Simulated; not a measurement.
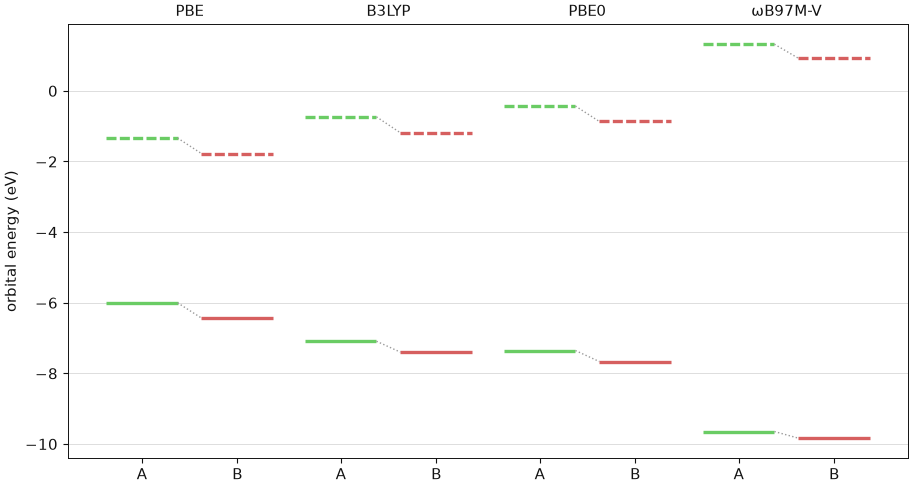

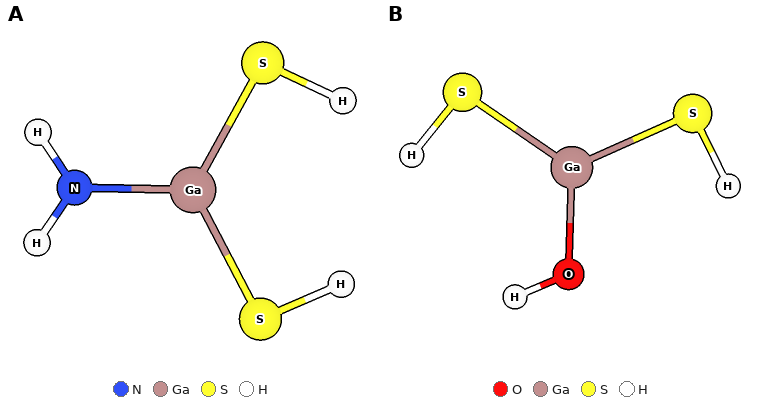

One change: A, GaNH₄S₂ (SMILES [NH2][Ga]([SH])[SH]), becomes B, GaH₃S₂O (SMILES [OH][Ga]([SH])[SH]). NH₂ on Ga is replaced by OH. HOMO (solid) and LUMO (dashed) computed in def2-TZVPP at PBE0-D4/def2-TZVP geometries, both minima by their frequencies, gas phase. Empty levels above zero depend strongly on the basis.

Q: What does the change do to HOMO and LUMO?

A: PBE: the HOMO falls by 0.43 eV, the LUMO falls by 0.44 eV, and the separation goes from 4.67 to 4.66 eV. B3LYP: the HOMO falls by 0.31 eV, the LUMO falls by 0.45 eV, and the separation goes from 6.35 to 6.21 eV. PBE0: the HOMO falls by 0.31 eV, the LUMO falls by 0.44 eV, and the separation goes from 6.92 to 6.80 eV. ωB97M-V: the HOMO falls by 0.19 eV, the LUMO falls by 0.40 eV, and the separation goes from 10.97 to 10.76 eV.

Q: Do the functionals agree on the effect?

A: They agree on the direction for both levels; the HOMO shift lies between −0.43 and −0.19 eV and the LUMO shift between −0.45 and −0.40 eV, while the separations themselves differ by up to 6.3 eV between functionals.
